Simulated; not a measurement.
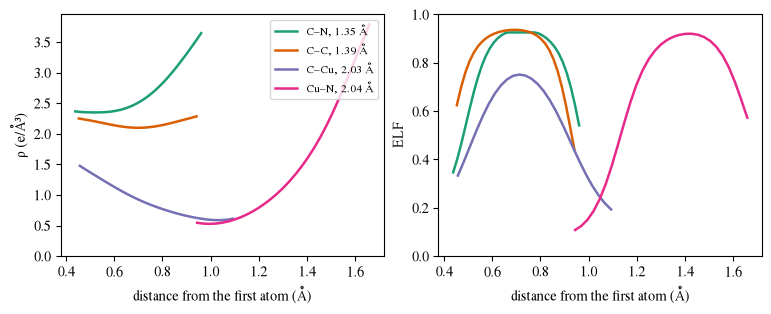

Figure 1: C7H15CuN2 (Cu(amdMe)(C3H6)) (charge +1, doublet). Total electron density and electron localisation function along straight lines between neighbouring atoms. The curves leave out the atomic cores.

Geometry: PBE-D4/def2-SVP.

Level of theory: UKS PBE0-D4/def2-TZVP.

Input

```
crystal:
  periodic: [false, false, false]
  atoms:
    - {symbol: Cu, position_ang: [-0.183818, -0.929145, -0.286739]}
    - {symbol: N, position_ang: [1.478693, 0.249507, -0.462647]}
    - {symbol: C, position_ang: [2.889620, 0.251687, -0.725108]}
    - {symbol: C, position_ang: [0.791979, 1.381412, -0.200284]}
    - {symbol: C, position_ang: [1.395844, 2.747391, -0.154090]}
    - {symbol: N, position_ang: [-0.503723, 1.066092, -0.000914]}
    - {symbol: C, position_ang: [-1.514234, 2.042638, 0.298778]}
    - {symbol: H, position_ang: [3.154547, 0.944472, -1.556977]}
    - {symbol: H, position_ang: [3.230406, -0.767261, -0.979859]}
    - {symbol: H, position_ang: [3.462913, 0.604638, 0.164975]}
    - {symbol: H, position_ang: [1.771345, 3.032501, -1.159823]}
    - {symbol: H, position_ang: [2.270421, 2.761277, 0.527948]}
    - {symbol: H, position_ang: [0.678209, 3.517432, 0.178126]}
    - {symbol: H, position_ang: [-2.500315, 1.551185, 0.375640]}
    - {symbol: H, position_ang: [-1.568610, 2.834762, -0.482648]}
    - {symbol: H, position_ang: [-1.302998, 2.561925, 1.262609]}
    - {symbol: C, position_ang: [-0.365691, -2.947057, -0.466629]}
    - {symbol: C, position_ang: [-1.614009, -2.413424, -0.146767]}
    - {symbol: C, position_ang: [-2.220272, -2.416132, 1.229731]}
    - {symbol: H, position_ang: [0.266787, -3.410844, 0.311702]}
    - {symbol: H, position_ang: [-0.100783, -3.175061, -1.513351]}
    - {symbol: H, position_ang: [-2.307465, -2.188257, -0.980871]}
    - {symbol: H, position_ang: [-2.763033, -1.474732, 1.449783]}
    - {symbol: H, position_ang: [-2.975611, -3.230037, 1.292446]}
    - {symbol: H, position_ang: [-1.470216, -2.594959, 2.024979]}
basis:
  gaussian: {orbitals: def2-TZVP, fitting: {mean_field: def2-universal-jkfit}, initial_orbitals: start.molden}
total_charge: 1
magnetization: {spin_polarized: true, initial_magnetization: 1}
hamiltonian: {xc: pbe0, dispersion: d4}
scf: {omitted_lower_state_checks: [starts]}
output: {orbitals: {seedname: orbitals}}
```

Command:

```sh
dft run in.yaml --threads 2 --pin off --events-out ev --progress --plain --max-ram 22528MiB --backend cuda --devices 0, --max-vram 18GiB
```

Q: Compare the contacts.

A: C–N (1.35 Å): ρ at the midpoint is about 2.5 e/Å³; the ELF peaks at about 0.95 between the atoms (localised, covalent bonding).
C–C (1.39 Å): ρ is about 2.1 e/Å³ halfway; the ELF peaks at about 0.95 between the atoms (a covalent bond).
C–Cu (2.03 Å): ρ at the midpoint is about 0.59 e/Å³; the ELF peaks at about 0.75 in the valence shell of C, 0.7 Å from its nucleus, and is about 0.30 at the midpoint.
Cu–N (2.04 Å): the density is about 0.53 e/Å³ at the midpoint; the ELF peaks at about 0.90 in the valence shell of N, 0.6 Å from its nucleus, and is about 0.20 at the midpoint.

The PBE0-D4/def2-TZVP single point behind this (25 atoms in its input) took 4.8 s of wall time on one NVIDIA H100 GPU, with 2 threads of AMD EPYC 7R13. The host and GPU were shared, and the program was a development build.
